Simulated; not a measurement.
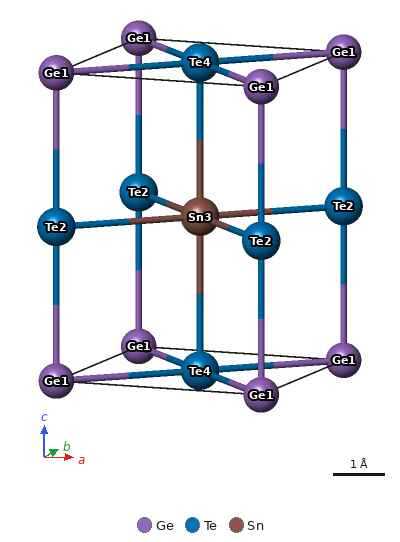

*The structure as given in the input (ball-and-stick view of the cell of the calculation, seen slightly off an axis; atoms are numbered from 1 in the order of the input).*

# Run report: SnGeTe$_{2}$, Wannier-function calculation

The run: Wannier-function calculation of SnGeTe$_{2}$ (P4/mmm, 4 atoms in the cell). Method and program: DFT, PBE, plane waves, PAW, no spin polarisation.

The structure was built on a prototype by a generator; it need not be a known phase. The geometry comes from this level: r2SCAN. It belongs to a series of runs on one base structure; here: one more shell. Figures and captions count atoms from 1; the log counts them from 0 in places.

**Input**
```yaml
crystal:
  lattice:
    - [4.3714398947, 0.0, 0.0]
    - [0.0, 4.3714398947, 0.0]
    - [0.0, 0.0, 6.1887558758]
  atoms:
    - { symbol: Ge, position: [0.0, 0.0, 0.0] }
    - { symbol: Te, position: [0.0, 0.0, 0.5] }
    - { symbol: Sn, position: [0.5, 0.5, 0.5] }
    - { symbol: Te, position: [0.5, 0.5, 0.0] }
kpoints:
  mp_grid: { grid: [4, 4, 4] }
  band_path:
    path:
      - [[0.0, 0.0, 0.0], [0.0, 0.5, 0.0], [0.5, 0.5, 0.0], [0.0, 0.0, 0.0], [0.0, 0.0, 0.5], [0.0, 0.5, 0.5], [0.5, 0.5, 0.5], [0.0, 0.0, 0.5]]
      - [[0.0, 0.5, 0.0], [0.0, 0.5, 0.5]]
      - [[0.5, 0.5, 0.0], [0.5, 0.5, 0.5]]
    npoints: 10
hamiltonian:
  xc: pbe
scf:
  occupations: { method: fermi_dirac, width: 0.02 }
  n_extra_bands: 6
output:
  forces: false
  stress: false
  eigenvalues: true
  wannier:
    kmesh: [4, 4, 4]
    projections: [{ species: Te, l: p, shell: 5 }, { species: Sn, l: p, shell: 5 }]
    minimise: true
    write_hr: true
    conv_tol: 1.0e-08
    max_iter: 1000
```

**File wannier.win**
```
! dft wannier90 interface
! projections by site (counted from 0) and shell: 1 5P, 3 5P, 2 5P
! states of the run's bands (counted from 1): combinations of 23-40
! their least projectability: 0.4658
num_bands = 9
num_wann  = 9
num_iter  = 2000
conv_tol = 1e-8
conv_window = 5
guiding_centres = true
write_hr = true

begin unit_cell_cart
Ang
             4.3714398947                      0.0                      0.0
                      0.0             4.3714398947                      0.0
                      0.0                      0.0             6.1887558758
end unit_cell_cart

begin atoms_frac
Ge                       0.0                      0.0                      0.0
Te                       0.0                      0.0                      0.5
Sn                       0.5                      0.5                      0.5
Te                       0.5                      0.5                      0.0
end atoms_frac

mp_grid = 4 4 4
```

Hardware: 4 threads of Intel Xeon (Sapphire Rapids), 16 GiB of memory available, shared host.

Run as:
```bash
dft run input.yaml --threads 4 --pin off --max-ram 3686MiB --backend cpu --events-out ev --progress --plain --runs-dir out
```

**Output**
```
scf.n_extra_bands = 6 over 30 filled bands (N_el = 60.0): the run solves 36 bands
Engine: dft, x86_64-unknown-linux-gnu
Pseudopotentials: kind: paw
Pseudopotential: Ge, paw, valence charge 14, recommended cutoff 420 eV (normal), Ge.paw
Pseudopotential: Te, paw, valence charge 16, recommended cutoff 420 eV (normal), Te.paw
Pseudopotential: Sn, paw, valence charge 14, recommended cutoff 420 eV (normal), Sn.paw
Functional definition: PBE
  parameter kappa = 0.804
  parameter beta = 0.06672455060314922
  exchange = pbe_x(kappa = kappa, mu = beta*pi^2/3)
  correlation = pbe_c(beta = beta)
Crystal: 4 atoms, lattice volume = 118.264 Å³
Basis set: ecut = 420 eV, 2301 PW (Γ)
Bands: 36, of which v1, the nominal top of the filled ones, is band 30 counted from 1 (29 counted from 0)
Symmetry: 16 space group operations
Space group: P4/mmm (ITA 123), of the structure as read, at distance tolerance 4.9e-5 Å
k-points: 18 of 64
Non-local potential: Ge, projectors of the file, l = 0: 2, l = 1: 2, l = 2: 3, l = 3: 1
Non-local potential: Te, projectors of the file, l = 0: 2, l = 1: 2, l = 2: 2, l = 3: 2
Non-local potential: Sn, projectors of the file, l = 0: 2, l = 1: 2, l = 2: 2, l = 3: 2
PAW form: soft (Blöchl's): semilocal exchange-correlation on the pseudo side does not see the compensation charge
PAW one-centre angular grid: Ge, 590 points (default); XC on 64 Gauss nodes
PAW one-centre angular grid: Te, 590 points (default); XC on 64 Gauss nodes
PAW one-centre angular grid: Sn, 590 points (default); XC on 64 Gauss nodes
Initial density: superposition of atomic densities (neutral atoms: chi_scale 0, normalization atom), corrected by the library's trained network
Initial wavefunctions: pseudopotential atomic-orbital guess
Functional: x = pbe(κ = 0.804, μ = 0.2195149727645171), c = pbe(β = 0.06672455060314922)
SCF iter   1: F=—  HF=-24279.719943 eV  |F-HF|=—  |Δ(HF+E_count)|=         —  Δρ=1.02e-3  dr2=2.32e-3  ethr=1.77e-3  ⟨swp⟩=7.6  Hψ=2723  notcnv=0
preconditioner: auto → Resta (q_TF=auto, 2.437 Å⁻¹)  ε∞=4.6  [insulator: Δε(μ)=0.058 eV  Ē_g=8.097 eV  σ=0.020 eV  W_gap=0.61  n_scr=28 (ndim 8)  ℏωp=15.3 eV  f_vac=0.008  D(μ)=1.27/eV (n_scr^D=2)  ε∞_Penn≈4.6]
SCF iter   2: F=—  HF=-24279.717493 eV  |F-HF|=—  |Δ(HF+E_count)|=   2.45e-3  Δρ=5.53e-4  dr2=6.01e-4  ethr=3.87e-6  ⟨swp⟩=2.2  Hψ=1374  notcnv=0  defer=12
SCF iter   3: F=—  HF=-24279.717544 eV  |F-HF|=—  |Δ(HF+E_count)|=   5.05e-5  Δρ=2.10e-4  dr2=5.14e-5  ethr=1.00e-6  ⟨swp⟩=2.0  Hψ=910  notcnv=0  defer=12
SCF iter   4: F=—  HF=-24279.717549 eV  |F-HF|=—  |Δ(HF+E_count)|=   4.83e-6  Δρ=8.74e-5  dr2=8.94e-6  ethr=8.57e-8  ⟨swp⟩=2.0  Hψ=891  notcnv=0  defer=12
SCF iter   5: F=—  HF=-24279.717552 eV  |F-HF|=—  |Δ(HF+E_count)|=   3.06e-6  Δρ=2.03e-5  dr2=7.13e-7  ethr=1.49e-8  ⟨swp⟩=2.0  Hψ=1166  notcnv=0  defer=12
SCF iter   6: F=—  HF=-24279.717552 eV  |F-HF|=—  |Δ(HF+E_count)|=   1.89e-7  Δρ=9.71e-6  dr2=1.00e-7  ethr=1.67e-10  ⟨swp⟩=6.9  Hψ=2394  notcnv=0
SCF iter   7: F=-24279.717552 eV  HF=-24279.717552 eV  |F-HF|=1.06e-8  |Δ(HF+E_count)|=   1.27e-8  Δρ=2.82e-6  dr2=1.03e-8  ethr=1.67e-10  ⟨swp⟩=3.4  Hψ=1509  notcnv=0
SCF 1 converged in 7 iterations: F = -24279.717552 eV  dr2 = 1.03e-8
  greatest PAW one-centre occupation: 0.998 electrons in one spin orbital (limit 2), on the Ge atom at site 0 (counted from 0), in its partial waves of l = 2
```

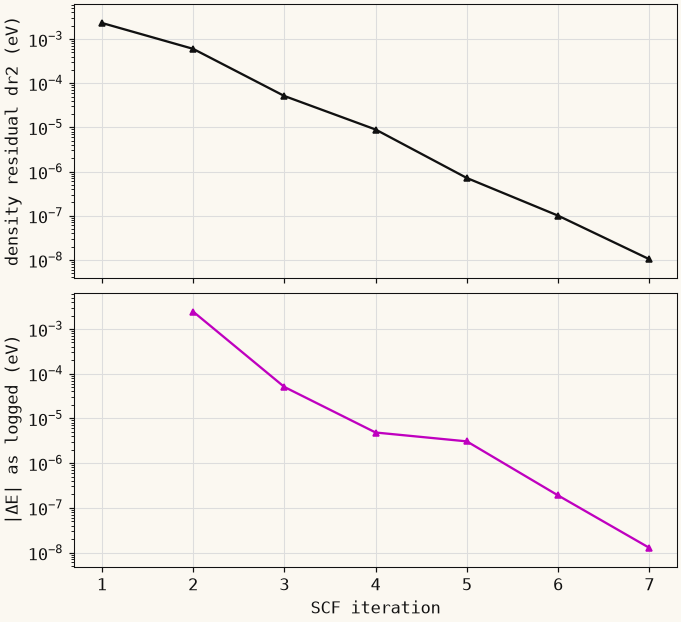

*Convergence of the self-consistent field: density residual dr2 and size of the energy change against the SCF iteration.*

The residual falls at every step.

```
NSCF: frozen V_eff on 93 k-points
NSCF: frozen V_eff on 22 k-points
the Wannier pass solved 22 of the 64 points of its mesh, and has the states at the others by symmetry: states obtained by the crystal's operations at points that were solved too leave a residual of 3.41e-13 eV (read by the count's bands and the next), within 6.67e-6 eV
NSCF: frozen V_eff on 22 k-points
the Wannier pass solved 22 of the 64 points of its mesh, and has the states at the others by symmetry: states obtained by the crystal's operations at points that were solved too leave a residual of 3.83e-13 eV (read by the count's bands and the next), within 6.67e-6 eV
NSCF: frozen V_eff on 22 k-points
the Wannier pass solved 22 of the 64 points of its mesh, and has the states at the others by symmetry: states obtained by the crystal's operations at points that were solved too leave a residual of 5.35e-13 eV (read by the count's bands and the next), within 6.67e-6 eV
SCF converged after 7 iterations
Free energy (F): -24279.717552 eV
Harris-Foulkes:  -24279.717552 eV  (|F-HF|=1.06e-8)
Internal energy: -24279.715666 eV  (E = F + TS)
E sigma→0 (E₀):  -24279.716609 eV
Entropy (-TS):   -0.001886 eV (-0.471 meV/atom)
Fermi energy:    9.419183 eV
--- Per-component energies (eV) ---
  E_band       = -758.682053
  E_kinetic    = 654.712912
  E_local      = -5714.694867  (includes V_loc(G=0)·N_el)
  E_nonlocal   = -239.975547
  E_hartree    = 3161.607377
  E_xc         = -706.576380
  E_vxc        = -368.183611  (∫ρ·V_xc dr)
  E_paw        = -15472.786932  (= ΣΔE_a)
  E_vpaw       = -1413.757672  (= ΣTr[D̂ρ^β])
  E_aug_tail   = -0.000112  (compensation charges beyond the density's cutoff)
  E_ewald      = -5962.002116
  E_smearing   = -0.001886  (= −TS)
  E_closure    = 0.000000  (closes the sum)
  Σ components = -24279.717552   (vs F -24279.717552, Δ=0.00e0)
--- Band table (eV; the first three rows and the last of 18) ---
  k-point 0: bands = ["-27.7066", "-27.7020", "-27.6891", "-27.6891", "-27.6880", "-27.6355", "-27.6296", "-27.6296", "-27.6275", "-27.6265", "-15.8495", "-15.8486", "-15.8468", "-15.8441", "-15.8441", "-12.4965", "-12.4848", "-12.4825", "-12.4703", "-12.4703", "-3.5435", "-1.8055", "2.2523", "3.7895", "4.6084", "5.6854", "5.6854", "7.3753", "7.3753", "7.3920", "11.7193", "12.5704", "12.5900", "12.5900", "14.3919", "14.4016"]
  k-point 1: bands = ["-27.7066", "-27.7020", "-27.6890", "-27.6890", "-27.6880", "-27.6354", "-27.6296", "-27.6296", "-27.6275", "-27.6265", "-15.8495", "-15.8486", "-15.8469", "-15.8441", "-15.8441", "-12.4963", "-12.4848", "-12.4825", "-12.4705", "-12.4705", "-3.3559", "-2.1535", "2.1639", "3.7966", "5.0122", "5.8737", "5.8737", "7.0540", "7.0540", "8.4892", "10.6624", "11.9344", "12.7087", "12.7087", "13.5961", "14.0634"]
  k-point 2: bands = ["-27.7066", "-27.7020", "-27.6890", "-27.6890", "-27.6880", "-27.6353", "-27.6297", "-27.6297", "-27.6275", "-27.6266", "-15.8495", "-15.8486", "-15.8469", "-15.8441", "-15.8441", "-12.4961", "-12.4849", "-12.4825", "-12.4706", "-12.4706", "-2.8857", "-2.7721", "2.2861", "3.2048", "6.2980", "6.2980", "6.5071", "6.5071", "7.1066", "7.4722", "11.2964", "11.6768", "12.4752", "12.6945", "12.9651", "12.9651"]
  k-point 17: bands = ["-27.7072", "-27.7001", "-27.6893", "-27.6893", "-27.6873", "-27.6347", "-27.6299", "-27.6299", "-27.6281", "-27.6248", "-15.8522", "-15.8460", "-15.8454", "-15.8445", "-15.8445", "-12.5048", "-12.4855", "-12.4731", "-12.4731", "-12.4665", "-1.6997", "-1.6353", "1.1050", "1.9934", "4.3969", "4.3969", "4.7052", "4.7052", "8.3922", "8.8692", "9.8936", "10.4509", "14.3553", "14.3553", "14.3618", "14.3618"]
Wannier search: line search 1 of at most 1000: gauge-dependent spread (as the search counts it) 1.7980919 Å², largest recent change 5.1e-1 Å² and fall left 6.9e-4 Å² against conv_tol 1.0e-8 Å², 0 stops escaped
```

**File wannier.spreads.toml**
```
omega_i_ang2 = 34.918378735945055
omega_d_ang2 = 0.0000000000000000000000000019866760134901034
omega_od_ang2 = 1.7787763899603581
omega_total_ang2 = 36.69715512590541
least_projectability = 0.4658153082555688
b_vectors_match_mmn = true
n_iter = 18
converged = true
rejected_fitted_steps = 0

[[wannier]]
r = [2.1857199473499986, 2.185719947350004, -0.0000000000000008080099797417852]
spread = 3.2634773279650737

[[wannier]]
r = [2.1857199473500026, 2.1857199473499995, -0.000000000000001337105604936846]
spread = 3.263477327982958

[[wannier]]
r = [0.0000000000000006000093607815282, 0.00000000000000016941628934709005, 3.0943779378999956]
spread = 3.489415319377244

[[wannier]]
r = [-0.000000000000000007154610964482958, 0.0000000000000017177559177489172, 3.094377937899996]
spread = 3.4894153194231787

[[wannier]]
r = [0.00000000000000013645869519983192, -0.00000000000000004402108183882269, 3.0943779378999956]
spread = 3.5110994273119864

[[wannier]]
r = [2.185719947350002, 2.185719947350002, 0.000000000000001295210891438168]
spread = 3.7175991131458925

[[wannier]]
r = [2.185719947350002, 2.1857199473500017, 3.094377937899996]
spread = 5.171130787856267

[[wannier]]
r = [2.185719947350001, 2.1857199473499946, 3.094377937899992]
spread = 5.3957702513847074

[[wannier]]
r = [2.185719947349997, 2.1857199473500017, 3.094377937899991]
spread = 5.395770251458103

[[curvature_check]]
after_line_search = 9
omega_tilde_before_ang2 = 1.7968699687458645
krylov_steps = 22
lowest_ritz_value_ang2 = -0.0737569811797279
residual_ang2 = 7.926445457008863e-17
settled = true
first_negative_step = 5
curvature_along_ang2 = -0.0737569811797279
angle_rad = 0.7612686449940523
omega_tilde_after_ang2 = 1.779542614876158
outcome = "escaped"

[[curvature_check]]
after_line_search = 18
omega_tilde_before_ang2 = 1.7787763899603581
krylov_steps = 18
lowest_ritz_value_ang2 = 0.07105229142066023
residual_ang2 = 7.175704584658554e-10
settled = true
outcome = "no-negative-curvature"
```

**Results in brief**

- outcome: converged
- space group (tolerance 0.01 Å): P4/mmm (123)
- electrons treated: 60
- free energy: −24279.7176 eV
- total spread of the Wannier functions: 36.697 Å²
- Fermi energy: 9.419 eV
- band gap: none (metallic)
- wall time: 6.3 s (CPU time 24 s)
- peak memory: 0.56 GiB

**Notes**

Settings chosen away from the usual ones: one more shell. The program warns: the eigensolver left some states unconverged.
